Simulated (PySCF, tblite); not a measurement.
# C₃H₁₂AlNSi₂: geometry, infrared bands and NMR shifts

Wanted: the infrared bands and NMR shifts of C₃H₁₂AlNSi₂ (`C=C(C)[SiH2][N]([AlH2])[SiH3]`), by calculation.

Computed with tblite 0.8.0 and PySCF 2.14.0, with density-fitted response routines of our own, on a single molecule in the gas phase. Atoms are numbered from 0 throughout.

## 1. Starting geometry

19 atoms, charge 0, multiplicity 1; geometry from: force field or distance geometry start.

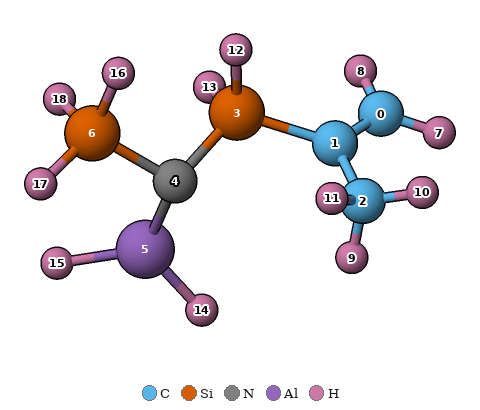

As it starts; carbon blue, silicon orange, nitrogen grey, aluminium purple, hydrogen pink, atoms numbered.

## 2. Optimising the geometry with GFN2-xTB

What the job is given:

```
{"job": {"kind": "relax", "xc": "GFN2-xTB", "basis": "xTB"}, "charge": 0, "multiplicity": 1}
C     -2.287800    -0.422100    -1.843300
C     -1.628500    -0.307800    -0.688100
C     -2.350300     0.118200     0.548300
Si     0.185700    -0.692300    -0.614400
N      1.053900     0.192900     0.652500
Al     1.542100     1.963700     0.074700
Si     2.595500    -0.693000     0.941400
H     -3.367500    -0.183700    -1.880400
H     -1.755500    -0.743100    -2.752100
H     -2.259300     1.225700     0.675500
H     -3.408400    -0.202200     0.510600
H     -1.884700    -0.323300     1.445700
H      0.267700    -2.144200    -0.262900
H      0.852200    -0.448400    -1.887800
H      0.443200     3.139300    -0.123300
H      3.091700     2.390000     0.269600
H      2.202400    -2.091900     1.150300
H      3.325000    -0.139100     2.091500
H      3.372700    -0.629500    -0.300200
```

On the command line:

```console
$ OMP_NUM_THREADS=1 python probes_run.py task.json out
```

The driver reads the jobs from task.json and runs them one after another.

Log:

```text
step      E/eV     max force
  0    -544.20329    1.576
  1    -544.34610    1.201
  2    -544.48282    1.238
  3    -544.53560    0.911
  4    -544.59404    0.607
  5    -544.61614    0.319
  6    -544.62728    0.334
  7    -544.64571    0.374
  8    -544.66283    0.402
  9    -544.68070    0.394
 10    -544.69568    0.375
 11    -544.71162    0.400
 12    -544.72931    0.432
 13    -544.75145    0.408
 14    -544.77585    0.328
 15    -544.79606    0.249
 16    -544.80924    0.240
 17    -544.82024    0.251
 18    -544.83064    0.241
 19    -544.83921    0.228
 20    -544.84641    0.218
 21    -544.85295    0.309
 22    -544.85920    0.288
 23    -544.86497    0.186
 24    -544.87061    0.178
 25    -544.87680    0.211
 26    -544.88390    0.315
 27    -544.89196    0.329
 28    -544.90030    0.235
 29    -544.90752    0.265
 30    -544.91340    0.222
 31    -544.91894    0.189
 32    -544.92432    0.165
 33    -544.92987    0.200
 34    -544.93706    0.271
 35    -544.94633    0.296
 36    -544.95544    0.304
 37    -544.96238    0.267
 38    -544.96752    0.175
 39    -544.97139    0.244
 40    -544.97562    0.222
 41    -544.98180    0.171
 42    -544.98500    0.169
 43    -544.98910    0.157
 44    -544.99214    0.129
 45    -544.99529    0.117
 46    -544.99847    0.144
 47    -545.00154    0.111
 48    -545.00349    0.089
 49    -545.00451    0.065
 50    -545.00521    0.057
 51    -545.00596    0.073
 52    -545.00679    0.071
 53    -545.00754    0.064
 54    -545.00823    0.062
 55    -545.00904    0.062
 56    -545.00991    0.076
 57    -545.01060    0.067
 58    -545.01116    0.055
 59    -545.01182    0.074
 60    -545.01297    0.127
 61    -545.01488    0.166
 62    -545.01732    0.148
 63    -545.01942    0.130
 64    -545.02133    0.111
 65    -545.02325    0.121
 66    -545.02479    0.190
 67    -545.02682    0.143
 68    -545.02899    0.123
 69    -545.03070    0.117
 70    -545.03356    0.150
 71    -545.03738    0.166
 72    -545.04099    0.128
 73    -545.04184    0.197
 74    -545.04450    0.109
 75    -545.04587    0.071
 76    -545.04755    0.057
 77    -545.04910    0.071
 78    -545.05051    0.070
 79    -545.05182    0.073
 80    -545.05302    0.084
 81    -545.05405    0.100
 82    -545.05531    0.108
 83    -545.05705    0.109
 84    -545.05924    0.116
 85    -545.06064    0.100
 86    -545.06204    0.072
 87    -545.06271    0.064
 88    -545.06362    0.057
 89    -545.06493    0.062
 90    -545.06583    0.069
 91    -545.06654    0.058
 92    -545.06726    0.074
 93    -545.06811    0.070
 94    -545.06959    0.146
 95    -545.07178    0.097
 96    -545.07498    0.127
 97    -545.07710    0.095
 98    -545.07841    0.086
 99    -545.07917    0.106
100    -545.08035    0.077
101    -545.08244    0.072
102    -545.08482    0.090
103    -545.08756    0.136
104    -545.08961    0.129
105    -545.09291    0.115
106    -545.09603    0.125
107    -545.09946    0.163
108    -545.10113    0.175
109    -545.10434    0.191
110    -545.10658    0.116
111    -545.10873    0.140
112    -545.11095    0.134
113    -545.11326    0.133
114    -545.11596    0.118
115    -545.11779    0.097
116    -545.11959    0.104
117    -545.12108    0.085
118    -545.12273    0.092
119    -545.12463    0.096
120    -545.12687    0.118
121    -545.12926    0.103
122    -545.13131    0.082
123    -545.13305    0.099
124    -545.13463    0.097
125    -545.13712    0.105
126    -545.13990    0.101
127    -545.14279    0.105
128    -545.14562    0.186
129    -545.14851    0.170
130    -545.15273    0.146
131    -545.15697    0.160
132    -545.16213    0.191
133    -545.16684    0.194
134    -545.17199    0.223
135    -545.17615    0.153
136    -545.17938    0.113
137    -545.18057    0.093
138    -545.18198    0.079
139    -545.18305    0.089
140    -545.18450    0.099
141    -545.18589    0.074
142    -545.18709    0.088
143    -545.18788    0.080
144    -545.18848    0.067
145    -545.18916    0.062
146    -545.19003    0.074
147    -545.19109    0.077
148    -545.19221    0.080
149    -545.19322    0.077
150    -545.19393    0.050
151    -545.19441    0.044
152    -545.19479    0.056
153    -545.19522    0.076
154    -545.19574    0.081
155    -545.19640    0.065
156    -545.19697    0.056
157    -545.19756    0.056
158    -545.19816    0.063
159    -545.19897    0.085
160    -545.19997    0.106
161    -545.20123    0.095
162    -545.20240    0.056
163    -545.20327    0.077
164    -545.20387    0.073
165    -545.20459    0.074
166    -545.20533    0.059
167    -545.20598    0.046
168    -545.20647    0.050
169    -545.20687    0.038
170    -545.20726    0.046
171    -545.20769    0.047
172    -545.20818    0.063
173    -545.20878    0.065
174    -545.20933    0.067
175    -545.20993    0.072
176    -545.21038    0.046
177    -545.21086    0.037
178    -545.21107    0.036
179    -545.21166    0.045
180    -545.21221    0.056
181    -545.21303    0.080
182    -545.21390    0.084
183    -545.21490    0.076
184    -545.21584    0.076
185    -545.21675    0.075
186    -545.21770    0.086
187    -545.21888    0.077
188    -545.22013    0.071
189    -545.22136    0.079
190    -545.22255    0.091
191    -545.22384    0.108
192    -545.22507    0.111
193    -545.22640    0.073
194    -545.22694    0.073
195    -545.22742    0.066
196    -545.22789    0.047
197    -545.22844    0.059
198    -545.22905    0.059
199    -545.22971    0.075
200    -545.23013    0.035
201    -545.23048    0.029
202    -545.23075    0.029
203    -545.23088    0.029
204    -545.23098    0.018
205    -545.23106    0.016
206    -545.23111    0.015
207    -545.23118    0.017
208    -545.23125    0.022
209    -545.23139    0.028
210    -545.23162    0.045
211    -545.23200    0.053
212    -545.23250    0.053
213    -545.23312    0.057
214    -545.23406    0.074
215    -545.23601    0.142
216    -545.23819    0.262
217    -545.24120    0.298
218    -545.25020    0.527
219    -545.25945    0.583
220    -545.27384    0.282
221    -545.28078    0.660
222    -545.26383    0.835
223    -545.30379    0.364
224    -545.30991    0.401
225    -545.32563    0.248
226    -545.33745    0.384
227    -545.35838    0.255
228    -545.37971    0.350
229    -545.39113    0.669
230    -545.39435    0.651
231    -545.41058    0.239
232    -545.41596    0.229
233    -545.42243    0.167
234    -545.42718    0.151
235    -545.42953    0.165
236    -545.43233    0.120
237    -545.43465    0.088
238    -545.43627    0.082
239    -545.43825    0.071
240    -545.43933    0.073
241    -545.44019    0.063
242    -545.44089    0.064
243    -545.44167    0.070
244    -545.44245    0.064
245    -545.44324    0.065
246    -545.44402    0.058
247    -545.44467    0.059
248    -545.44519    0.038
249    -545.44562    0.035
250    -545.44597    0.038
251    -545.44633    0.042
252    -545.44679    0.053
253    -545.44744    0.065
254    -545.44825    0.069
255    -545.44904    0.072
256    -545.44970    0.064
257    -545.45022    0.056
258    -545.45073    0.048
259    -545.45127    0.060
260    -545.45178    0.064
261    -545.45217    0.049
262    -545.45244    0.043
263    -545.45260    0.041
264    -545.45273    0.042
265    -545.45286    0.026
266    -545.45300    0.028
267    -545.45312    0.025
268    -545.45324    0.020
269    -545.45334    0.017
270    -545.45345    0.020
271    -545.45354    0.021
272    -545.45362    0.022
273    -545.45369    0.020
274    -545.45374    0.018
275    -545.45379    0.018
276    -545.45383    0.013
277    -545.45386    0.010
278    -545.45389    0.011
279    -545.45393    0.014
280    -545.45396    0.017
281    -545.45399    0.014
282    -545.45402    0.010
```

Run time: 4.7 s. Hardware: 1 thread of Arm Neoverse N1, shared host; peak memory 0.18 GiB.

Relaxation path: (not every step is listed)

```
step  energy from step 0 (eV)  largest force (eV/Å)
   0                   0.0000                1.5757
   1                  -0.1428                1.2015
   2                  -0.2795                1.2375
   3                  -0.3323                0.9114
   4                  -0.3907                0.6066
   5                  -0.4128                0.3193
   6                  -0.4240                0.3339
   7                  -0.4424                0.3737
   8                  -0.4595                0.4021
  34                  -0.7338                0.2713
  60                  -0.8097                0.1274
  86                  -0.8587                0.0724
 112                  -0.9077                0.1341
 138                  -0.9787                0.0787
 164                  -1.0006                0.0727
 190                  -1.0193                0.0914
 216                  -1.0349                0.2622
 242                  -1.2376                0.0643
 268                  -1.2500                0.0202
 277                  -1.2506                0.0105
 278                  -1.2506                0.0114
 279                  -1.2506                0.0145
 280                  -1.2507                0.0170
 281                  -1.2507                0.0138
 282                  -1.2507                0.0098
```

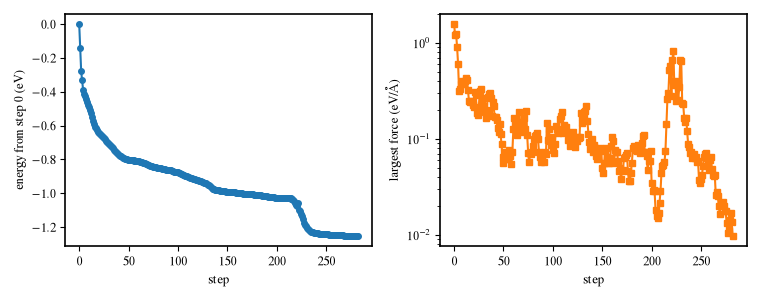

Energy and force, step by step.

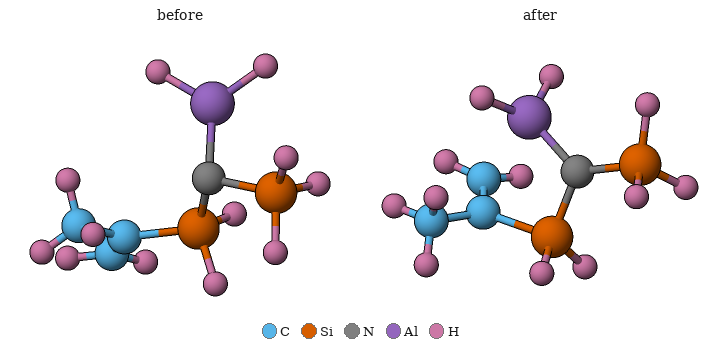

Before and after, at one scale.

Close pairs (by a distance rule), those that changed most:

```
   bond  before (Å)  after (Å)  change (Å)
 N4–Al5       1.926      1.851      -0.075
Al5–H15       1.619      1.548      -0.071
Al5–H14       1.621      1.553      -0.068
 N4–Si6       1.801      1.743      -0.059
 C1–Si3       1.856      1.903      +0.047
 Si3–N4       1.773      1.729      -0.044
Si3–H12       1.496      1.466      -0.030
  C2–H9       1.118      1.094      -0.024
```

The next job starts from the end point, and lists it.

## 3. Harmonic vibrations with GFN2-xTB

What the job is given:

```
{"job": {"kind": "ir", "xc": "GFN2-xTB", "basis": "xTB"}, "charge": 0, "multiplicity": 1}
C     -1.333148     0.692110    -1.553733
C     -1.368683    -0.209952    -0.561566
C     -2.413089    -0.165054     0.492304
Si     0.134972    -1.343608    -0.290400
N      1.270125    -0.093055     0.078305
Al     0.469765     1.557002    -0.172413
Si     2.895876    -0.484470     0.569266
H     -2.134137     1.404585    -1.715601
H     -0.622512     0.591974    -2.366935
H     -1.942260     0.195849     1.411834
H     -3.235665     0.501846     0.235691
H     -2.798577    -1.163540     0.690156
H     -0.121340    -2.264715     0.821175
H      0.429574    -2.101250    -1.513767
H     -0.238982     2.184408     1.059115
H      1.032423     2.485122    -1.276514
H      2.839283    -1.364771     1.741929
H      3.555700     0.785550     0.878160
H      3.570870    -1.198780    -0.519304
```

Log:

```text
mode    cm-1     km/mol
  1      38.9      0.27
  2      86.1      0.37
  3     101.9      0.14
  4     115.4      1.05
  5     169.3      0.10
  6     173.8      2.91
  7     182.6      2.20
  8     218.1     12.65
  9     246.0      0.29
 10     354.1      0.98
 11     368.9      1.43
 12     399.1     12.55
 13     443.4      6.39
 14     459.9     22.12
 15     516.2      0.83
 16     522.1     85.17
 17     552.2    132.33
 18     564.3     83.02
 19     591.0    136.14
 20     624.0     19.58
 21     690.2     26.66
 22     717.9    426.08
 23     752.8    191.27
 24     774.7    194.07
 25     786.5     40.58
 26     790.3    484.92
 27     816.6    292.91
 28     848.2    317.34
 29     884.1    252.58
 30     962.1     18.42
 31     997.6    540.05
 32    1002.6      7.89
 33    1020.5     15.53
 34    1232.6      5.39
 35    1377.3     11.93
 36    1390.4      7.35
 37    1456.6     10.85
 38    1471.2      4.95
 39    1621.0     16.47
 40    1730.6    330.34
 41    1761.4    267.96
 42    2195.7     21.09
 43    2209.5    646.57
 44    2220.2    303.02
 45    2233.2    167.83
 46    2243.2    474.04
 47    2946.0     10.60
 48    2999.1     15.94
 49    3005.8     20.60
 50    3018.7     50.78
 51    3021.0     24.66
```

Run time: 1.6 s. Hardware: 1 thread of Arm Neoverse N1, shared host; peak memory 0.18 GiB.

The strongest bands and the atoms that carry them (share of the mass-weighted mode):

```
cm⁻¹  km/mol                                   atoms
 718   426.1            H13 30 %, H12 29 %, Si3 19 %
 790   484.9  H14 21 %, H15 19 %, H16 14 %, H18 14 %
 848   317.3                                 N4 61 %
 998   540.0                       N4 74 %, Si3 11 %
1731   330.3                                H14 93 %
2210   646.6                      H16 55 %, H13 35 %
2220   303.0                      H18 75 %, H16 15 %
2243   474.0            H12 65 %, H13 16 %, H17 11 %
```

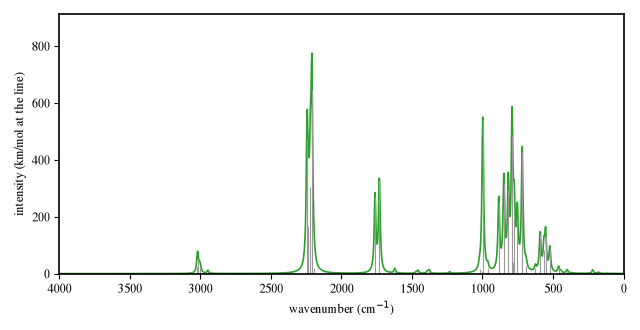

The infrared spectrum from these modes, unscaled. Lines are broadened to a width of 14 cm⁻¹ (Lorentzian).

(Continued in part 2 of 2.)
